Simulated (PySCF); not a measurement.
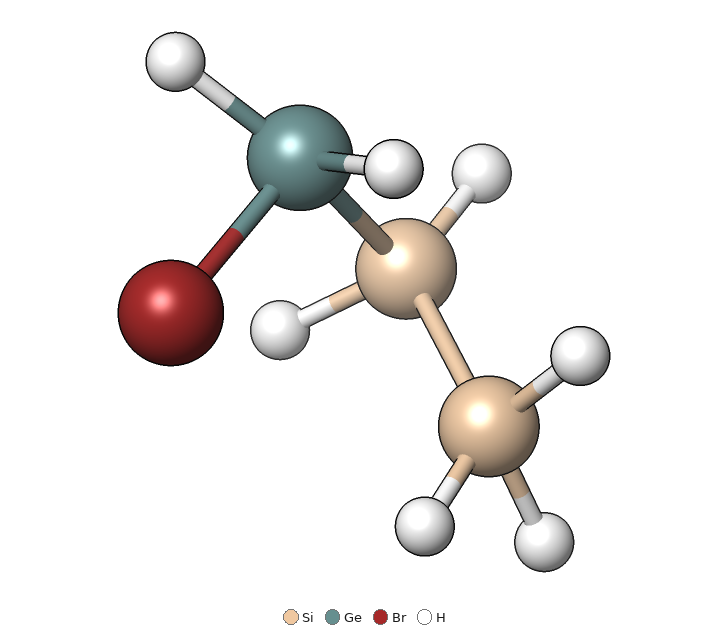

Geometry: a frame of a GFN2-xTB molecular-dynamics simulation, not a minimum. Method: PBE0/pcSseg-1, gas phase (PySCF 2.14.0).

What does the calculation give?

The species is BrGeH7Si2 (`[SiH3][SiH2][GeH2][Br]`).
- dipole moment: 4.49 D
- HOMO energy (Kohn–Sham orbital): −6.93 eV
- LUMO energy (Kohn–Sham orbital): −2.17 eV
- HOMO–LUMO gap: 4.76 eV

Cost: the PBE0/pcSseg-1 NMR shielding run behind this (11 atoms in its input) took 53 s (wall time) on one thread (processor not recorded).
